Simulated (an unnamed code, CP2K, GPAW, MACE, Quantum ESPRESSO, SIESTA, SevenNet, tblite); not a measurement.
## H-capped AlAs nanowire along [111] (40 atoms): runs against a plane-wave reference

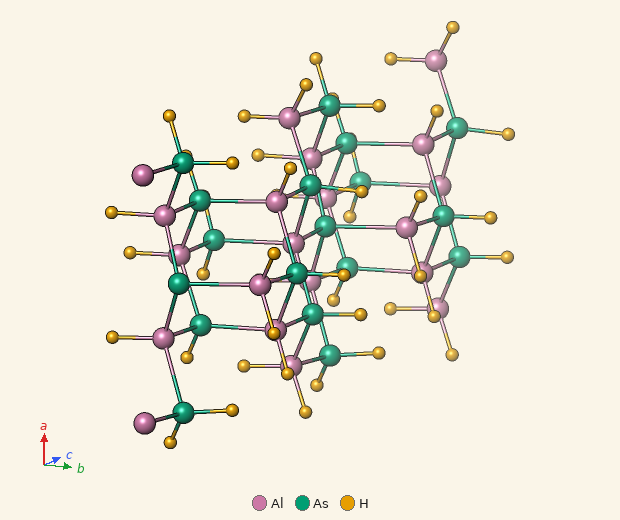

The cell (aluminium pink, arsenic teal, hydrogen orange). 1×1×2 cells are drawn. Some periodic images of atoms are drawn too.

The cell holds 40 atoms: 9 Al, 9 As and 22 H. Cell: a = 19.586 Å, b = 16.545 Å, c = 9.805 Å, α = 90.0°, β = 90.0°, γ = 90.0°. It derives from AlAs (zinc-blende). Diamond section of size parameter 4.53 Å cut from zinc-blende AlAs (a = 5.661 Å) along [111], 1 period, broken bonds capped with H, 9 Å of vacuum. Then every atom was moved at random, 0.05 Å r.m.s. a Cartesian component (hydrogen 0.6 of that). Regions: wire, 18 atoms (9 Al and 9 As); hydrogen, 22 atoms (22 H). Vacuum lies along a and b. The structure repeats along c.

Geometry: as built.

The reference, a calculation:

| Quantity | Value |
| --- | --- |
| method | Kohn-Sham DFT, PBE, SSSP efficiency 1.3.0 pseudopotentials, plane waves (Quantum ESPRESSO 7.5); sssp-pbe-1.3.0-efficiency, cutoffs 45/360 Ry, Γ point |
| r.m.s. force component | 0.7962 eV/Å |
| longest force | 3.657 eV/Å |
| gap (highest filled to lowest empty level) | 3.295 eV |
| time | 2.2 min on 4 MPI ranks of Arm Neoverse V2, shared host |
| CPU time | 8.8 min |

Runs, in no order:
A. QE PBE+D3(BJ), sssp-1.3.0-efficiency, 45/360 Ry: Kohn-Sham DFT, PBE+D3(BJ), SSSP efficiency 1.3.0 pseudopotentials, plane waves
B. SIESTA PBE, DZP, shift 0.01 Ry, mesh 100 Ry: Kohn-Sham DFT, PBE, PseudoDojo 0.4.1 norm-conserving pseudopotentials (converted to PSML), numerical atomic orbitals (DZP), diagonalisation
C. SIESTA PBE, DZP, shift 0.01 Ry, mesh 300 Ry: Kohn-Sham DFT, PBE, PseudoDojo 0.4.1 norm-conserving pseudopotentials (converted to PSML), numerical atomic orbitals (DZP), diagonalisation
D. tblite GFN2-xTB: GFN2-xTB tight binding, diagonalisation

**Question.** Rank the runs by how far their forces lie from the reference's, least first.

A, C, B, D.

```tsv
run	Δ force, r.m.s. (meV/Å)	share of r.m.s. force (%)	CPU time
A. QE PBE+D3(BJ), sssp-1.3.0-efficiency, 45/360 Ry	26.8	3.37	8.7 min
C. SIESTA PBE, DZP, shift 0.01 Ry, mesh 300 Ry	51.1	6.42	-
B. SIESTA PBE, DZP, shift 0.01 Ry, mesh 100 Ry	82.1	10.3	-
D. tblite GFN2-xTB	281	35.3	-
```

Periodic xTB results under one method name differ between programs and library versions. Caps of real hydrogen don't mimic the fractional bonds of a polar compound, so surface states and strained caps may belong to the model. The electronic-structure runs sample only Γ, in a cell whose periodic width is 10 Å.

[Logs are printed without paths, hosts, clocks, repeated set-up lines and the standing remarks that a program may print on its own settings, such as how far it seeks lower states.]

[Hosts, paths, dates, database ids (printed as entryN), source tags and the programs' standing remarks are cut or masked in the printed files.]
